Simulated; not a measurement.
System: GaAs, space group P6_3mc, 4 atoms in the cell, wurtzite type.

Space group P6_3mc (No. 186). a = 3.994 Å, b = 3.994 Å, c = 6.585 Å, α = 90.00°, β = 90.00°, γ = 120.00°
| atom | site | symmetry | x | y | z |
| --- | --- | --- | --- | --- | --- |
| Ga | 2b | 3m. | 0.3333 | 0.6667 | 0.0006 |
| As | 2b | 3m. | 0.3333 | 0.6667 | 0.3744 |

Level of theory: DFT, r2SCAN, plane waves, PAW, no spin polarisation, 12×12×4 k mesh, 500 eV cutoff.

What will the density of states look like?

There is a gap; over the k points computed it is 0.97 eV (direct among those points). The upper group of valence states starts about 7.1 eV under the valence-band top (which lies at −0.5 eV on this axis), with a gap beneath it; it holds about 12 electrons a cell. Within the window shown, the tallest peak of the filled states lies 2.0 eV under the valence-band top, at about 4 states per eV and cell.

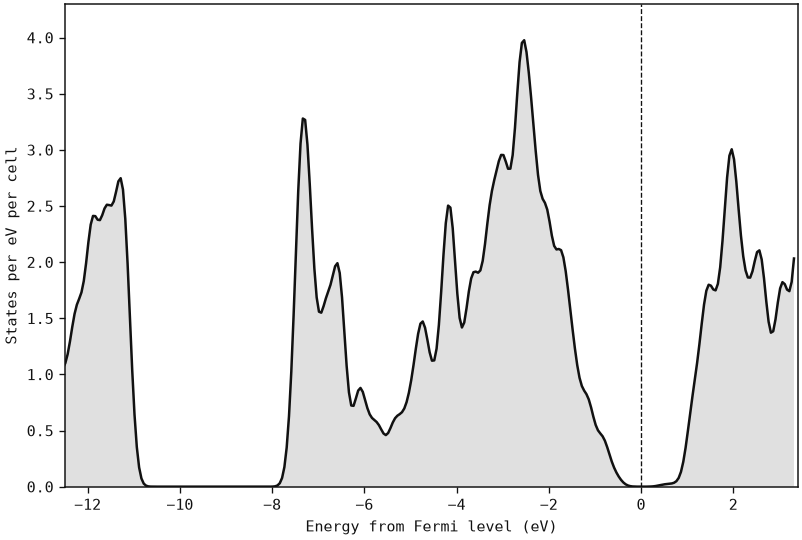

Density of states. Energies are counted from the Fermi level, put mid-gap where there is a gap. The curve is built from the levels of the k mesh with Gaussians 0.3 eV wide, which also blur the band edges.

The r2SCAN single point behind this (4 atoms in its input) took 18 s of wall time on 2 threads of AMD EPYC 7R13 (Zen 3). Command: `dft run input.yaml --threads 2 --pin off --max-ram 29491MiB --backend cpu --events-out ev --progress --plain --runs-dir out`. The host was shared, and the program was a development build.
